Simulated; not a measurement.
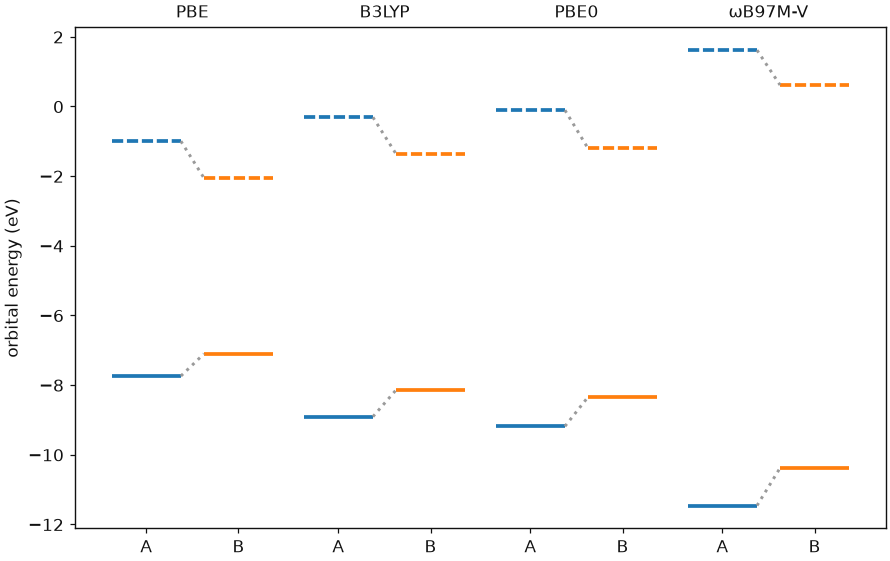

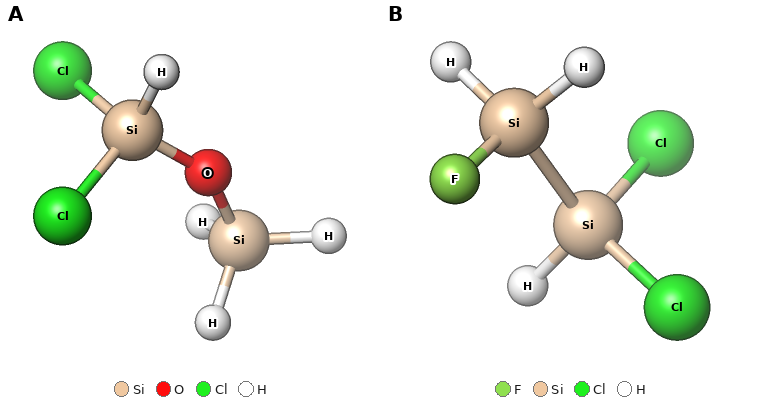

One change: A, Si₂H₄OCl₂ (SMILES [SiH3]O[SiH](Cl)Cl), becomes B, Si₂H₃Cl₂F (SMILES F[SiH2][SiH](Cl)Cl). SiH₃O (bound through O) on Si is replaced by SiH₂F (bound through Si). HOMO (solid) and LUMO (dashed) computed in def2-TZVPP at PBE0-D4/def2-TZVP geometries, both minima by their frequencies, gas phase. Empty levels above zero depend strongly on the basis.

What does the change do to HOMO and LUMO?

Answer. PBE: the HOMO rises by 0.64 eV, the LUMO falls by 1.06 eV, and the separation goes from 6.74 to 5.05 eV. B3LYP: the HOMO rises by 0.76 eV, the LUMO falls by 1.05 eV, and the separation goes from 8.60 to 6.78 eV. PBE0: the HOMO rises by 0.84 eV, the LUMO falls by 1.10 eV, and the separation goes from 9.08 to 7.14 eV. ωB97M-V: the HOMO rises by 1.08 eV, the LUMO falls by 1.00 eV, and the separation goes from 13.08 to 11.00 eV.

Do the functionals agree on the effect?

Answer. They agree on the direction for both levels; the HOMO shift lies between 0.64 and 1.08 eV and the LUMO shift between −1.10 and −1.00 eV, while the separations themselves differ by up to 6.3 eV between functionals.

Caveats: one conformer of each flexible molecule.
